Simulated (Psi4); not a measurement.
# Single-point calculation of MoNH2SClO

MoNH2SClO, SMILES [NH2][Mo](=[O])(=[S])[Cl], computed with PBE/def2-TZVPP, RKS, core potentials def2 (Psi4 1.11).

The geometry comes from this level: PBE0-D4/def2-TZVP.

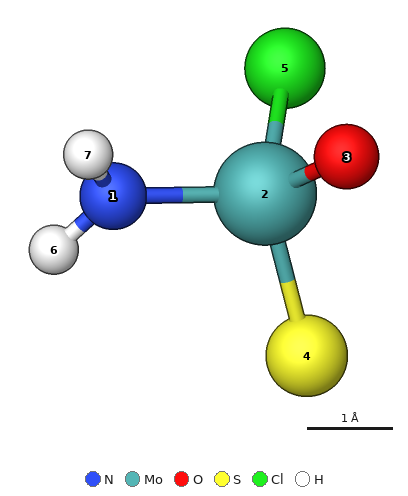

*The structure (ball-and-stick view, seen at a tilt; atoms are numbered from 1 in the order of the input). Sticks mark near contacts.*

Input (clh2monos.py):
```python
import psi4

psi4.set_memory('1600 MB')
psi4.set_num_threads(1)
psi4.set_output_file('output.dat', False)

m = psi4.geometry("""
0 1
N     -0.726200     0.693000     0.651800
Mo     0.482700    -0.414900    -0.319200
O      1.677900    -0.920100     0.726300
S     -0.593600    -2.059200    -1.079200
Cl     1.408100     0.744800    -2.023300
H     -1.719100     0.749200     0.476900
H     -0.468700     1.139200     1.521100
symmetry c1
""")

options = {'basis': 'def2-TZVPP', 'reference': 'rks', 'scf_type': 'df', 'orbital_optimizer_package': 'ooo'}
psi4.set_options(options)

result = psi4.energy("pbe")
print(f'pbe energy: {result:.10f} Eh')
```

Machine: 1 thread of Intel Xeon (Granite Rapids), 176 GiB of memory available, shared host.

Run as:
```bash
python clh2monos.py
```

Output:
```
Psi4 1.11 release

   => Loading Basis Set <=

    Name: DEF2-TZVPP
    Role: ORBITAL
    Keyword: BASIS

    !!!  WARNING: ECP capability is in beta. Please check occupations closely.  !!!

         ---------------------------------------------------------
                                   SCF
                              RKS Reference
                        1 Threads,   1525 MiB Core
         ---------------------------------------------------------

  ==> Geometry <==

    Molecular point group: c1
    Full point group: C1

    Geometry (in Angstrom), charge = 0, multiplicity = 1:

       Center              X                  Y                   Z               Mass
    ------------   -----------------  -----------------  -----------------  -----------------
         N           -1.193455356398     1.117274447101     1.229622911613    14.003074004430
         MO           0.015444643602     0.009374447101     0.258622911613    97.905404820000
         O            1.210644643602    -0.495825552899     1.304122911613    15.994914619570
         S           -1.060855356398    -1.634925552899    -0.501377088387    31.972071174400
         CL           0.940844643602     1.169074447101    -1.445477088387    34.968852682000
         H           -2.186355356398     1.173474447101     1.054722911613     1.007825032230
         H           -0.935955356398     1.563474447101     2.098922911613     1.007825032230

  Running in c1 symmetry.

  Rotational constants: A =      0.08465  B =      0.05884  C =      0.04862 [cm^-1]
  Rotational constants: A =   2537.87968  B =   1764.09315  C =   1457.66240 [MHz]
  Nuclear repulsion =  330.811154122050482

  Charge       = 0
  Multiplicity = 1
  Electrons    = 64
  Nalpha       = 32
  Nbeta        = 32

  ==> Algorithm <==

  SCF Algorithm Type is DF.
  DIIS enabled.
  MOM disabled.
  Fractional occupation disabled.
  Guess Type is SAD.
  Energy threshold   = 1.00e-06
  Density threshold  = 1.00e-06
  Integral threshold = 1.00e-12

  ==> Primary Basis <==

  Basis Set: DEF2-TZVPP
    Blend: DEF2-TZVPP
    Number of shells: 78
    Number of basis functions: 230
    Number of Cartesian functions: 269
    Spherical Harmonics?: true
    Max angular momentum: 4

  Core potential: DEF2-TZVPP
    Number of shells: 4
    Number of ECP primitives: 14
    Number of ECP core electrons: 28
    Max angular momentum: 3

  ==> DFT Potential <==

   => LibXC <=

    Version 7.1.2

   => Composite Functional: PBE <=

    PBE GGA Exchange-Correlation Functional

    Deriv               =              1
    GGA                 =           TRUE
    Meta                =          FALSE

    Exchange Hybrid     =          FALSE
    MP2 Hybrid          =          FALSE

   => Exchange Functionals <=

    1.0000     XC_GGA_X_PBE

   => Correlation Functionals <=

    1.0000     XC_GGA_C_PBE

   => LibXC Density Thresholds  <==

    XC_GGA_C_PBE:  1.00E-12
    XC_GGA_X_PBE:  1.00E-15

   => Molecular Quadrature <=

    Radial Scheme          =       TREUTLER
    Pruning Scheme         =           NONE
    Nuclear Scheme         =       TREUTLER

    Blocking Scheme        =         OCTREE
    BS radius alpha        =              1
    Pruning alpha          =              1
    Radial Points          =             75
    Spherical Points       =            302
    Total Points           =         151880
    Total Blocks           =           1211
    Max Points             =            256
    Max Functions          =            211
    Weights Tolerance      =       1.00E-15

   => Loading Basis Set <=

    Name: (DEF2-TZVPP AUX)
    Role: JKFIT
    Keyword: DF_BASIS_SCF

  ==> Integral Setup <==

  DFHelper Memory: AOs need 0.275 GiB; user supplied 0.448 GiB.
  SCF_SUBTYPE=INCORE selected. In-core MEM_DF algorithm will be used.
  Using in-core AOs.

  ==> MemDFJK: Density-Fitted J/K Matrices <==

    J tasked:                   Yes
    K tasked:                    No
    wK tasked:                   No
    Memory [MiB]:               458
    Algorithm:                 Core
    Schwarz Cutoff:           1E-12
    Mask sparsity (%):       7.5690
    Fitting Condition:        1E-10

   => Auxiliary Basis Set <=

  Basis Set: (DEF2-TZVPP AUX)
    Blend: DEF2-UNIVERSAL-JKFIT
    Number of shells: 187
    Number of basis functions: 701
    Number of Cartesian functions: 920
    Spherical Harmonics?: true
    Max angular momentum: 6

  Cached 100.0% of DFT collocation blocks in 0.670 [GiB].

  Minimum eigenvalue in the overlap matrix is 8.4602129655E-04.
  Reciprocal condition number of the overlap matrix is 1.2707733112E-04.
    Using symmetric orthogonalization.

  ==> Pre-Iterations <==

  SCF Guess: Superposition of Atomic Densities via on-the-fly atomic UHF (no occupation information).

   -------------------------
    Irrep   Nso     Nmo
   -------------------------
     A        230     230
   -------------------------
    Total     230     230
   -------------------------

  ==> Iterations <==

                           Total Energy        Delta E     RMS |[F,P]|

   @DF-RKS iter SAD: -1056.95714765016419   -1.05696e+03   0.00000e+00
   @DF-RKS iter   1: -1056.39670459379931   -1.05640e+03   7.70269e-03 ADIIS+DIIS
   @DF-RKS iter   2: -1056.39670459379931    0.00000e+00   2.21176e-02 EDIIS+DIIS
   @DF-RKS iter   3: -1057.03012238207270   -6.33418e-01   4.87693e-03 EDIIS+DIIS
   @DF-RKS iter   4: -1057.09788050593716   -6.77581e-02   4.98869e-03 ADIIS+DIIS
   @DF-RKS iter   5: -1057.16610601950561   -6.82255e-02   4.25622e-03 ADIIS+DIIS
   @DF-RKS iter   6: -1057.56120692365653   -3.95101e-01   1.30309e-03 ADIIS+DIIS
   @DF-RKS iter   7: -1057.56120692365653    0.00000e+00   1.41056e-03 ADIIS+DIIS
   @DF-RKS iter   8: -1057.61108901082821   -4.98821e-02   1.81202e-04 ADIIS+DIIS
   @DF-RKS iter   9: -1057.61178580359228   -6.96793e-04   7.43466e-05 ADIIS+DIIS
   @DF-RKS iter  10: -1057.61184833416337   -6.25306e-05   5.42434e-05 ADIIS+DIIS
   @DF-RKS iter  11: -1057.61190782640801   -5.94922e-05   1.15566e-05 DIIS
   @DF-RKS iter  12: -1057.61190782640801    0.00000e+00   1.98109e-05 DIIS
   @DF-RKS iter  13: -1057.61191180989977   -3.98349e-06   1.90454e-06 DIIS
   @DF-RKS iter  14: -1057.61191184632844   -3.64287e-08   1.46687e-06 DIIS
   @DF-RKS iter  15: -1057.61191187804343   -3.17150e-08   8.85185e-07 Converged
  Energy and wave function converged.

  ==> Post-Iterations <==

   Electrons on quadrature grid:
      Ntotal   =   63.9999901417 ; deviation = -9.858e-06

    Orbital Energies [Eh]
    ---------------------

    Doubly Occupied:

       1A   -100.662923     2A    -88.043037     3A    -18.792789
       4A    -14.025662     5A     -9.177845     6A     -7.671071
       7A     -6.996841     8A     -6.993298     9A     -6.992783
      10A     -5.690013    11A     -5.688503    12A     -5.686281
      13A     -2.529647    14A     -1.587171    15A     -1.568961
      16A     -1.565921    17A     -0.851170    18A     -0.805074
      19A     -0.743350    20A     -0.617436    21A     -0.493340
      22A     -0.420546    23A     -0.377771    24A     -0.372877
      25A     -0.360802    26A     -0.347919    27A     -0.330467
      28A     -0.302733    29A     -0.293484    30A     -0.281321
      31A     -0.257823    32A     -0.242824

    Virtual:

      33A     -0.136590    34A     -0.128263    35A     -0.090599
      36A     -0.073695    37A     -0.050760    38A     -0.028385
      39A      0.019132    40A      0.023528    41A      0.033707
      42A      0.078421    43A      0.087757    44A      0.153253
      45A      0.174561    46A      0.186000    47A      0.201605
      48A      0.210185    49A      0.216821    50A      0.236052
      51A      0.252319    52A      0.263146    53A      0.265416
      54A      0.278087    55A      0.283347    56A      0.292025
      57A      0.319023    58A      0.330077    59A      0.339078
      60A      0.349189    61A      0.364752    62A      0.374871
      63A      0.392741    64A      0.412608    65A      0.423777
      66A      0.426825    67A      0.434430    68A      0.452602
      69A      0.471894    70A      0.496292    71A      0.508708
      72A      0.517214    73A      0.540320    74A      0.578135
      75A      0.593615    76A      0.598519    77A      0.641142
      78A      0.738198    79A      0.787971    80A      0.799153
      81A      0.821007    82A      0.850913    83A      0.877858
      84A      0.896008    85A      0.920244    86A      0.934384
      87A      0.949133    88A      0.964002    89A      0.995597
      90A      1.003957    91A      1.078761    92A      1.092007
      93A      1.117534    94A      1.134293    95A      1.179232
      96A      1.204395    97A      1.233368    98A      1.261794
      99A      1.295650   100A      1.358815   101A      1.375876
     102A      1.405540   103A      1.410093   104A      1.415740
     105A      1.436759   106A      1.459213   107A      1.481392
     108A      1.502661   109A      1.547597   110A      1.559817
     111A      1.570800   112A      1.579709   113A      1.586365
     114A      1.615997   115A      1.630609   116A      1.668911
     117A      1.692697   118A      1.713051   119A      1.723278
     120A      1.739019   121A      1.761104   122A      1.777218
     123A      1.784629   124A      1.804934   125A      1.823082
     126A      1.865961   127A      1.895425   128A      1.933405
     129A      1.977622   130A      1.991955   131A      1.999343
     132A      2.021588   133A      2.035412   134A      2.040606
     135A      2.045582   136A      2.059676   137A      2.112190
     138A      2.156649   139A      2.162967   140A      2.166879
     141A      2.193263   142A      2.225738   143A      2.269909
     144A      2.377966   145A      2.415687   146A      2.437581
     147A      2.456238   148A      2.479463   149A      2.492656
     150A      2.521926   151A      2.573889   152A      2.647444
     153A      2.683752   154A      2.705850   155A      2.757433
     156A      2.778989   157A      2.834170   158A      2.848769
     159A      2.884088   160A      2.902016   161A      2.954540
     162A      3.004179   163A      3.033249   164A      3.093102
     165A      3.110640   166A      3.172623   167A      3.179217
     168A      3.217234   169A      3.250867   170A      3.419441
     171A      3.457899   172A      3.511911   173A      3.560794
     174A      3.630317   175A      3.761865   176A      3.830110
     177A      3.841126   178A      3.934362   179A      4.077983
     180A      4.138986   181A      4.269858   182A      4.337685
     183A      4.370778   184A      4.450030   185A      4.561192
     186A      4.661245   187A      4.717932   188A      4.924114
     189A      4.989372   190A      4.997083   191A      5.135299
     192A      5.149494   193A      5.307188   194A      5.356715
     195A      5.394143   196A      5.424229   197A      5.467760
     198A      5.528987   199A      5.568662   200A      5.771879
     201A      5.926017   202A      6.149320   203A      6.165230
     204A      6.318544   205A      6.327258   206A      6.565328
     207A      6.569213   208A      6.581337   209A      6.626022
     210A      6.674364   211A      6.712927   212A      6.751425
     213A      6.922362   214A      7.897951   215A      7.901532
     216A      8.002155   217A      8.006287   218A      8.030542
     219A      8.712204   220A      8.714912   221A      9.088153
     222A     10.535277   223A     10.537554   224A     10.832413
     225A     18.469300   226A     24.749443   227A     24.947002
     228A     32.113607   229A     43.395121   230A     85.665516

    Final Occupation by Irrep:
              A
    DOCC [    32 ]
    NA   [    32 ]
    NB   [    32 ]

  @DF-RKS Final Energy: -1057.61191187805889

   => Energetics <=

    Nuclear Repulsion Energy =            330.8111541220504819
    One-Electron Energy =               -2140.3946893541556165
    Two-Electron Energy =                 829.5362953707506222
    DFT Exchange-Correlation Energy =     -77.5646720167045487
    Empirical Dispersion Energy =           0.0000000000000000
    VV10 Nonlocal Energy =                  0.0000000000000000
    Total Energy =                      -1057.6119118780588906

Computation Completed

Properties will be evaluated at   0.000000,   0.000000,   0.000000 [a0]

Properties computed using the SCF density matrix

 Multipole Moments:

 ------------------------------------------------------------------------------------
     Multipole            Electronic (a.u.)      Nuclear  (a.u.)        Total (a.u.)
 ------------------------------------------------------------------------------------

 L = 1.  Multiply by 2.5417464519 to convert [e a0] to [Debye]
 Dipole X            :          3.9317968           -4.8271973           -0.8954005
 Dipole Y            :          0.0568617            0.8276332            0.8844949
 Dipole Z            :         13.4954735          -12.8131626            0.6823109
 Magnitude           :                                                    1.4316499

 ------------------------------------------------------------------------------------

	total time  =         15 seconds =       0.25 minutes
```

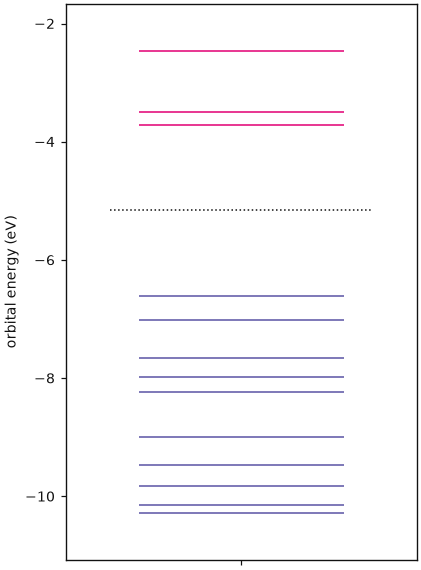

*Orbital energies near the frontier; the dotted line parts filled from empty levels, and levels within 0.02 eV of each other stand side by side.*

Highest filled −6.61 eV, lowest empty −3.72 eV, 2.89 eV apart.

Key numbers:

| quantity | value |
| --- | --- |
| outcome | converged |
| total energy | −1057.611912 hartree |
| basis functions | 230 |
| HOMO | −6.61 eV |
| LUMO | −3.72 eV |
| dipole moment | 3.64 D |
| wall time | 16 s |
| peak memory | 1.2 GiB |
